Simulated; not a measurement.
**Molecular dynamics of C₂H₇NOSn (part 5 of 5)**

C₂H₇NOSn; RKS PBE0-D4/def2-SVP. It belongs to a series of runs on one base structure; here: dynamics from the highest image of the converged band.

Geometry of the input (Å):
```
C  -1.4091  1.7774  0.6882
N  -0.6362  0.9465  1.3427
Sn 0.4191  -0.7490  0.5859
C  -0.1038  -0.8665  -1.4945
O  2.3606  -0.3901  0.8188
H  -1.1491  1.8441  1.9426
H  -1.6062  1.6560  -0.4129
H  0.1647  -2.1315  1.5587
H  -0.6872  -1.7763  -1.6898
H  -0.7022  0.0130  -1.7774
H  0.8185  -0.8843  -2.0909
H  2.6080  0.5055  0.5628
```

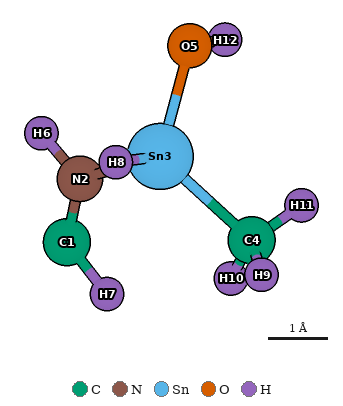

**Figure 1.** The geometry at step 155 of the log (ball-and-stick view, seen at a tilt; atoms are numbered from 1 in the order of the input).

Trajectory as extended XYZ, continued
```
12
Properties=species:S:1:pos:R:3:forces:R:3 step=132 time_fs=66.0 energy=-11542.55993 temperature=682.0
C    -1.5472    1.6851    0.7304    0.5790  -0.9698  -0.0498
N    -0.5056    1.0342    1.2338   -0.1946   3.7242   2.9860
Sn    0.4134   -0.7435    0.5755    0.5641   0.2296  -0.0023
C    -0.1075   -0.8434   -1.4956   -0.5136  -0.2366  -0.3830
O     2.3609   -0.4087    0.9385   -0.5596  -0.5247   0.1452
H    -0.0480    1.7044    2.2600   -1.3342  -2.9077  -3.8315
H    -1.9970    1.1089   -0.1755    0.7438   0.2297   0.8070
H    -0.0687   -2.0554    1.5521    0.1275  -0.0263   0.0761
H    -0.5731   -1.8171   -1.7632   -0.0136   0.3807   0.3198
H    -0.8156   -0.0151   -1.7253    0.2781  -0.3731   0.1053
H     0.7674   -0.7626   -2.1460    0.3023   0.2345   0.0355
H     2.7308    0.3195    0.4374    0.0207   0.2396  -0.2082
12
Properties=species:S:1:pos:R:3:forces:R:3 step=135 time_fs=67.5 energy=-11543.05998 temperature=1064.9
C    -1.5395    1.6761    0.7410   -0.6001  -0.2423  -0.8242
N    -0.5013    1.0367    1.2385   -0.2846   3.4640   2.4188
Sn    0.4134   -0.7432    0.5754    0.6182   0.2262  -0.0680
C    -0.1094   -0.8467   -1.4991   -0.0116  -0.0183  -0.5765
O     2.3611   -0.4090    0.9409   -0.4730  -0.4493   0.0812
H    -0.1638    1.7288    2.1155   -0.4001  -3.0798  -2.7355
H    -2.0397    1.1716   -0.1951    0.9949  -0.0086   1.0408
H    -0.0800   -2.0544    1.5396    0.1173  -0.0862   0.1279
H    -0.5771   -1.8208   -1.7609    0.0530   0.3960   0.2509
H    -0.8190   -0.0125   -1.7187    0.3410  -0.4490   0.0832
H     0.7953   -0.7488   -2.1404   -0.3174   0.1109   0.3504
H     2.7426    0.3038    0.4225   -0.0374   0.1363  -0.1490
12
Properties=species:S:1:pos:R:3:forces:R:3 step=138 time_fs=69.0 energy=-11543.07980 temperature=1064.9
C    -1.5329    1.6667    0.7501   -1.5732   0.4971  -1.3675
N    -0.4977    1.0441    1.2464   -1.8564  -1.1277  -2.7265
Sn    0.4136   -0.7429    0.5753    0.6412   0.2894  -0.0637
C    -0.1113   -0.8502   -1.5036    0.5575   0.1948  -0.4124
O     2.3606   -0.4099    0.9434   -0.2878  -0.2073  -0.1301
H    -0.2855    1.6931    1.9193    2.1377   1.0685   3.0359
H    -2.0614    1.2338   -0.1929    0.9531  -0.3605   0.9024
H    -0.0887   -2.0552    1.5299    0.1052  -0.1088   0.1571
H    -0.5801   -1.8164   -1.7533    0.0167   0.1470   0.1079
H    -0.8154   -0.0192   -1.7104    0.1768  -0.2456  -0.0103
H     0.8167   -0.7326   -2.1276   -0.6812  -0.0157   0.4550
H     2.7536    0.2908    0.4046   -0.1897  -0.1312   0.0522
12
Properties=species:S:1:pos:R:3:forces:R:3 step=140 time_fs=70.0 energy=-11542.15732 temperature=379.1
C    -1.5300    1.6609    0.7549   -2.0099   0.9249  -1.5301
N    -0.4967    1.0485    1.2499   -3.2732  -7.6658  -8.4658
Sn    0.4138   -0.7427    0.5752    0.6437   0.3373  -0.0333
C    -0.1121   -0.8523   -1.5071    0.8152   0.2884  -0.1169
O     2.3600   -0.4107    0.9450   -0.2040  -0.1041  -0.2389
H    -0.3449    1.6769    1.8166    4.1822   7.3998   9.2226
H    -2.0644    1.2715   -0.1805    0.7441  -0.6568   0.5715
H    -0.0932   -2.0570    1.5252    0.1001  -0.0956   0.1633
H    -0.5818   -1.8113   -1.7468   -0.0376  -0.0935  -0.0004
H    -0.8107   -0.0269   -1.7049   -0.0152  -0.0094  -0.0882
H     0.8234   -0.7218   -2.1137   -0.6869  -0.0797   0.3632
H     2.7588    0.2810    0.3931   -0.2586  -0.2456   0.1530
12
Properties=species:S:1:pos:R:3:forces:R:3 step=143 time_fs=71.5 energy=-11542.55520 temperature=662.3
C    -1.5287    1.6536    0.7598   -2.1289   1.6341  -1.0840
N    -0.4990    1.0460    1.2451   -1.3577  -2.8697  -3.2133
Sn    0.4142   -0.7422    0.5751    0.6364   0.2084  -0.0676
C    -0.1121   -0.8550   -1.5123    0.7983   0.2700   0.4533
O     2.3590   -0.4120    0.9471   -0.1861  -0.1407  -0.2215
H    -0.3626    1.7744    1.8160    2.8549   2.4831   4.4537
H    -2.0567    1.3153   -0.1534    0.2016  -1.1433  -0.2985
H    -0.0982   -2.0613    1.5212    0.1148  -0.0725   0.1535
H    -0.5852   -1.8060   -1.7373   -0.0819  -0.3665  -0.1414
H    -0.8045   -0.0379   -1.6984   -0.2885   0.3224  -0.1738
H     0.8217   -0.7071   -2.0872   -0.3330  -0.1221   0.0043
H     2.7621    0.2620    0.3784   -0.2299  -0.2032   0.1353
12
Properties=species:S:1:pos:R:3:forces:R:3 step=146 time_fs=73.0 energy=-11542.47465 temperature=612.1
C    -1.5311    1.6493    0.7628   -1.6987   2.2080  -0.1655
N    -0.5036    1.0387    1.2351    0.4971   3.4499   2.3060
Sn    0.4146   -0.7418    0.5750    0.5932  -0.0190  -0.1179
C    -0.1107   -0.8573   -1.5167    0.2007   0.1464   0.9573
O     2.3577   -0.4135    0.9489   -0.2881  -0.3533  -0.0243
H    -0.3185    1.9289    1.9153    0.9845  -3.8528  -1.0394
H    -2.0446    1.3345   -0.1327   -0.2860  -1.5131  -1.1283
H    -0.1007   -2.0672    1.5204    0.1435  -0.0337   0.1234
H    -0.5902   -1.8081   -1.7307   -0.0015  -0.3521  -0.2043
H    -0.8041   -0.0423   -1.6955   -0.3471   0.3888  -0.1806
H     0.8134   -0.6950   -2.0607    0.2713  -0.1031  -0.4683
H     2.7606    0.2388    0.3664   -0.0687   0.0340  -0.0581
12
Properties=species:S:1:pos:R:3:forces:R:3 step=149 time_fs=74.5 energy=-11541.99254 temperature=244.8
C    -1.5366    1.6489    0.7654   -1.4634   2.0558  -0.0892
N    -0.5075    1.0363    1.2280    0.8924   4.7285   3.3370
Sn    0.4152   -0.7414    0.5748    0.5059  -0.1372  -0.0883
C    -0.1089   -0.8593   -1.5194   -0.5182   0.1181   1.1495
O     2.3560   -0.4155    0.9507   -0.3790  -0.5031   0.1320
H    -0.2511    2.0085    1.9990    0.3322  -4.9673  -2.1931
H    -2.0378    1.3218   -0.1348   -0.2717  -1.5134  -1.0608
H    -0.1001   -2.0738    1.5222    0.1614   0.0438   0.0814
H    -0.5950   -1.8174   -1.7284    0.1778  -0.0898  -0.1864
H    -0.8107   -0.0390   -1.6964   -0.1425   0.1390  -0.1198
H     0.8105   -0.6851   -2.0441    0.6342  -0.0905  -0.7456
H     2.7577    0.2164    0.3531    0.0710   0.2159  -0.2167
12
Properties=species:S:1:pos:R:3:forces:R:3 step=152 time_fs=76.0 energy=-11542.14333 temperature=360.5
C    -1.5448    1.6521    0.7678   -1.4366   1.3680  -0.7733
N    -0.5101    1.0410    1.2261    0.9541   4.6519   3.2603
Sn    0.4159   -0.7409    0.5746    0.3424  -0.1382  -0.0279
C    -0.1080   -0.8610   -1.5201   -0.6586   0.2518   0.9180
O     2.3537   -0.4181    0.9527   -0.3014  -0.3806   0.0460
H    -0.1764    1.9830    2.0367   -0.1164  -4.7668  -2.4128
H    -2.0362    1.2773   -0.1582    0.1657  -1.0755  -0.1130
H    -0.0960   -2.0794    1.5258    0.1682   0.1253   0.0399
H    -0.5961   -1.8285   -1.7300    0.3331   0.1911  -0.1409
H    -0.8203   -0.0328   -1.6998    0.1438  -0.2007  -0.0462
H     0.8202   -0.6773   -2.0428    0.3589  -0.1614  -0.6185
H     2.7560    0.1981    0.3356    0.0467   0.1351  -0.1316
12
Properties=species:S:1:pos:R:3:forces:R:3 step=155 time_fs=77.5 energy=-11542.82781 temperature=887.4
C    -1.5556    1.6578    0.7687   -1.3094   0.7037  -1.3291
N    -0.5112    1.0529    1.2291    1.1588   3.6190   2.7352
Sn    0.4167   -0.7405    0.5745    0.0995  -0.0659   0.0005
C    -0.1083   -0.8623   -1.5192   -0.1859   0.4325   0.4789
O     2.3511   -0.4213    0.9547   -0.0917  -0.0930  -0.1999
H    -0.1045    1.8557    2.0227   -0.7001  -3.8506  -2.3404
H    -2.0310    1.2098   -0.1841    0.5625  -0.4546   0.8753
H    -0.0883   -2.0824    1.5303    0.1655   0.1677   0.0112
H    -0.5902   -1.8359   -1.7347    0.3678   0.3031  -0.1084
H    -0.8270   -0.0306   -1.7043    0.3058  -0.3877  -0.0059
H     0.8369   -0.6730   -2.0544   -0.2912  -0.2732  -0.2384
H     2.7551    0.1825    0.3156   -0.0817  -0.1011   0.1211
12
Properties=species:S:1:pos:R:3:forces:R:3 step=157 time_fs=78.5 energy=-11543.34225 temperature=1279.9
C    -1.5642    1.6624    0.7681   -1.0026   0.3051  -1.3736
N    -0.5110    1.0640    1.2336    0.8158   1.8527   1.3673
Sn    0.4172   -0.7403    0.5743   -0.0870   0.0004  -0.0120
C    -0.1086   -0.8627   -1.5180    0.2479   0.4991   0.2340
O     2.3493   -0.4234    0.9559    0.0294   0.0525  -0.3201
H    -0.0639    1.7239    1.9856   -0.6649  -2.1851  -1.3401
H    -2.0214    1.1586   -0.1922    0.6839  -0.0493   1.2958
H    -0.0812   -2.0824    1.5335    0.1568   0.1667   0.0027
H    -0.5819   -1.8373   -1.7392    0.3130   0.2557  -0.0987
H    -0.8281   -0.0335   -1.7074    0.2961  -0.3737  -0.0078
H     0.8456   -0.6733   -2.0655   -0.6534  -0.3155   0.0037
H     2.7537    0.1712    0.3033   -0.1350  -0.2085   0.2488
12
Properties=species:S:1:pos:R:3:forces:R:3 step=160 time_fs=80.0 energy=-11543.33729 temperature=1277.5
C    -1.5783    1.6696    0.7652   -0.1380  -0.2417  -0.8673
N    -0.5100    1.0823    1.2411   -2.5817  -2.6799  -4.2687
Sn    0.4179   -0.7399    0.5742   -0.3560   0.0453  -0.1122
C    -0.1087   -0.8627   -1.5159    0.7855   0.4386   0.0643
O     2.3466   -0.4267    0.9573    0.0840   0.0836  -0.2968
H    -0.0098    1.4970    1.9162    2.0858   2.3510   3.6962
H    -1.9948    1.0818   -0.1808    0.6498   0.4542   1.4764
H    -0.0678   -2.0795    1.5383    0.1345   0.1222   0.0088
H    -0.5641   -1.8353   -1.7477    0.1463   0.0505  -0.0938
H    -0.8247   -0.0442   -1.7123    0.1137  -0.1624  -0.0492
H     0.8464   -0.6793   -2.0817   -0.8404  -0.2839   0.2033
H     2.7493    0.1506    0.2893   -0.0835  -0.1774   0.2390
12
Properties=species:S:1:pos:R:3:forces:R:3 step=163 time_fs=81.5 energy=-11543.08782 temperature=1087.3
C    -1.5927    1.6765    0.7607    0.6914  -0.5357  -0.0341
N    -0.5129    1.0971    1.2426   -3.2381  -2.9377  -5.0979
Sn    0.4186   -0.7395    0.5740   -0.5955  -0.0617  -0.3752
C    -0.1075   -0.8618   -1.5137    0.9491   0.1714   0.1264
O     2.3440   -0.4298    0.9584   -0.0071  -0.0450  -0.0445
H     0.0862    1.3123    1.9193    2.3862   2.7782   4.3142
H    -1.9546    1.0145   -0.1385    0.3603   0.7232   1.0849
H    -0.0515   -2.0741    1.5433    0.1085   0.0434   0.0413
H    -0.5433   -1.8322   -1.7582   -0.0460  -0.1740  -0.0748
H    -0.8190   -0.0582   -1.7183   -0.1638   0.1451  -0.1003
H     0.8299   -0.6912   -2.0940   -0.5381  -0.1390   0.1437
H     2.7433    0.1265    0.2801    0.0930   0.0318   0.0162
12
Properties=species:S:1:pos:R:3:forces:R:3 step=166 time_fs=83.0 energy=-11542.89352 temperature=934.3
C    -1.6059    1.6824    0.7562    1.1362  -0.3981   0.7914
N    -0.5199    1.1073    1.2370    1.7993  -2.2262   0.1598
Sn    0.4192   -0.7391    0.5737   -0.8218  -0.1382  -0.6678
C    -0.1046   -0.8607   -1.5113    0.5804  -0.1739   0.3046
O     2.3414   -0.4329    0.9594   -0.1089  -0.1213   0.1940
H     0.2240    1.1871    2.0056   -2.3705   2.1123  -0.6824
H    -1.9070    0.9622   -0.0736   -0.1432   0.6313   0.2266
H    -0.0329   -2.0677    1.5493    0.0796  -0.0241   0.0904
H    -0.5233   -1.8326   -1.7702   -0.1776  -0.2498  -0.0032
H    -0.8167   -0.0693   -1.7263   -0.3301   0.3134  -0.1048
H     0.8025   -0.7060   -2.1035    0.1207   0.0726  -0.1359
H     2.7393    0.1030    0.2714    0.2358   0.2020  -0.1727
12
Properties=species:S:1:pos:R:3:forces:R:3 step=169 time_fs=84.5 energy=-11542.16743 temperature=379.0
C    -1.6171    1.6876    0.7532    1.5534  -0.0415   1.6413
N    -0.5247    1.1140    1.2311    3.5734  -2.6651   1.8976
Sn    0.4196   -0.7388    0.5733   -0.9663  -0.0718  -0.7943
C    -0.1007   -0.8598   -1.5083   -0.0758  -0.3973   0.3496
O     2.3387   -0.4363    0.9606   -0.0535  -0.0026   0.1394
H     0.3172    1.1091    2.0838   -3.8610   2.5106  -2.2033
H    -1.8625    0.9229   -0.0040   -0.6660   0.2402  -0.7645
H    -0.0126   -2.0618    1.5572    0.0441  -0.0580   0.1278
H    -0.5071   -1.8381   -1.7822   -0.2162  -0.1288   0.1238
H    -0.8211   -0.0742   -1.7365   -0.2476   0.2039  -0.0337
H     0.7775   -0.7193   -2.1160    0.7140   0.2573  -0.4025
H     2.7401    0.0835    0.2593    0.2015   0.1531  -0.0812
12
Properties=species:S:1:pos:R:3:forces:R:3 step=171 time_fs=85.5 energy=-11541.89027 temperature=165.7
C    -1.6230    1.6910    0.7526    1.8010   0.0522   1.9995
N    -0.5249    1.1162    1.2287    3.7058  -2.7543   2.1956
Sn    0.4198   -0.7385    0.5730   -0.9903  -0.0185  -0.7895
C    -0.0981   -0.8597   -1.5060   -0.3650  -0.4281   0.1627
O     2.3368   -0.4385    0.9616    0.0754   0.1466  -0.0424
H     0.3347    1.0864    2.1112   -3.9362   2.6495  -2.3974
H    -1.8401    0.9002    0.0346   -0.9278   0.0394  -1.2351
H     0.0015   -2.0585    1.5639    0.0180  -0.0671   0.1347
H    -0.4987   -1.8434   -1.7889   -0.2036   0.0105   0.2164
H    -0.8271   -0.0748   -1.7438   -0.0881   0.0250   0.0444
H     0.7686   -0.7254   -2.1287    0.8100   0.3165  -0.3944
H     2.7430    0.0724    0.2502    0.1008   0.0283   0.1055
12
Properties=species:S:1:pos:R:3:forces:R:3 step=174 time_fs=87.0 energy=-11542.03011 temperature=273.1
C    -1.6291    1.6961    0.7549    2.0324  -0.4102   1.9364
N    -0.5205    1.1160    1.2279    3.2717  -2.4253   2.3004
Sn    0.4199   -0.7382    0.5723   -0.9312   0.0133  -0.6808
C    -0.0947   -0.8600   -1.5024   -0.3302  -0.3381  -0.4244
O     2.3341   -0.4416    0.9629    0.2838   0.3119  -0.3012
H     0.2909    1.0999    2.1093   -3.5941   2.5744  -2.3655
H    -1.8235    0.8672    0.0701   -1.1222   0.2177  -1.3721
H     0.0230   -2.0548    1.5764   -0.0205  -0.0683   0.1101
H    -0.4898   -1.8509   -1.7948   -0.1637   0.1889   0.3219
H    -0.8371   -0.0758   -1.7537    0.1598  -0.2329   0.1606
H     0.7689   -0.7288   -2.1541    0.4448   0.2965  -0.0283
H     2.7490    0.0559    0.2389   -0.0304  -0.1279   0.3429
12
Properties=species:S:1:pos:R:3:forces:R:3 step=177 time_fs=88.5 energy=-11542.64153 temperature=740.1
C    -1.6316    1.7004    0.7606    2.1889  -1.4520   1.3943
N    -0.5112    1.1121    1.2306    1.2706  -1.6955   0.9305
Sn    0.4199   -0.7379    0.5716   -0.7888   0.0432  -0.4338
C    -0.0919   -0.8610   -1.4995    0.0443  -0.1887  -1.0133
O     2.3318   -0.4444    0.9638    0.3626   0.2754  -0.3288
H     0.1717    1.1683    2.0583   -1.9334   2.2233  -0.9935
H    -1.8308    0.8396    0.0769   -1.0896   0.8424  -0.9860
H     0.0440   -2.0525    1.5911   -0.0579  -0.0462   0.0475
H    -0.4845   -1.8546   -1.7939   -0.1338   0.2290   0.3547
H    -0.8440   -0.0816   -1.7603    0.2732  -0.3274   0.2246
H     0.7784   -0.7260   -2.1799   -0.1226   0.2048   0.4832
H     2.7546    0.0370    0.2346   -0.0135  -0.1083   0.3207
```

Key numbers

| quantity | value |
| --- | --- |
| outcome | finished |
| mean temperature over the second half | 740 K |
| trajectory | 177 steps, 88.5 fs |
| ensemble | nve |
| temperature in the input | 100.0 K |
| time step | 0.5 fs |
| potential energy (last step) | −11542.6416 eV |
| mean-field energy (last step) | −11542.4291 eV |
| largest force (length of the vector) (last step) | 3.109 eV/Å |
| hardware | 2 threads of AMD EPYC (Zen 3), 16 GiB of memory available, shared host |
| wall time | 8.5 min (CPU time 17 min) |
| peak memory | 0.32 GiB |

Remarks

So short a trajectory is not equilibrated.
